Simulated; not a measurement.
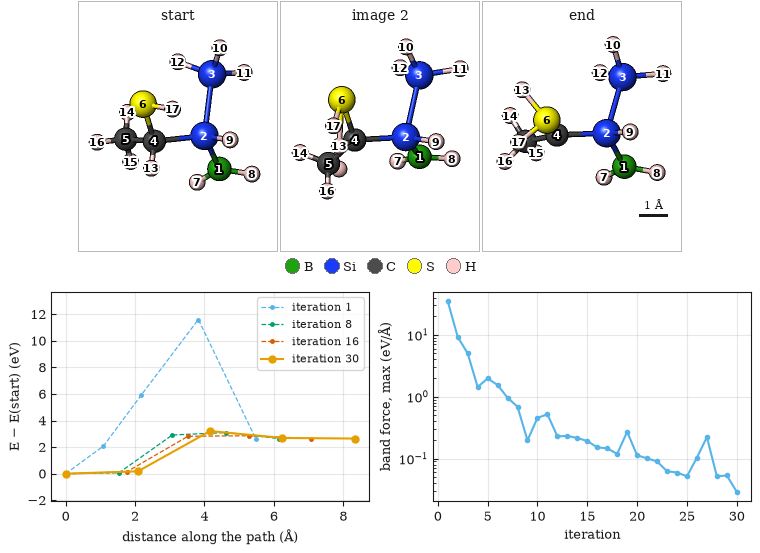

A search for the minimum-energy path of C$_{2}$H$_{11}$BSSi$_{2}$ by the nudged elastic band. Images are numbered from 0 (start) to 4 (end). The plot follows the band through its iterations. A ball-and-stick model, seen at a tilt.

Computed with RKS PBE0-D4/6-31G* in the program. Settings: 3 movable images; no climbing image; force threshold 0.03 eV/Å; iteration limit 60; starting path through a guess of the saddle point.

Q: Did the band converge, and can the barrier be trusted?

A: The run is converged, with reservations. The band converged in 30 iterations. The largest component of the band force went from 35 to 0.029 eV/Å. No image climbed, so unless symmetry puts the highest image on the saddle point, the true maximum along this path can be higher. So few images resolve the path coarsely. The first iteration put the highest image at 11.60 eV. The highest point, image 2, lies 3.21 eV above the start and 0.56 eV above the end; the end is at +2.65 eV relative to the start.

The run took 7.1 min on 2 threads of Arm Neoverse V2 (shared host), peak memory 0.35 GiB.
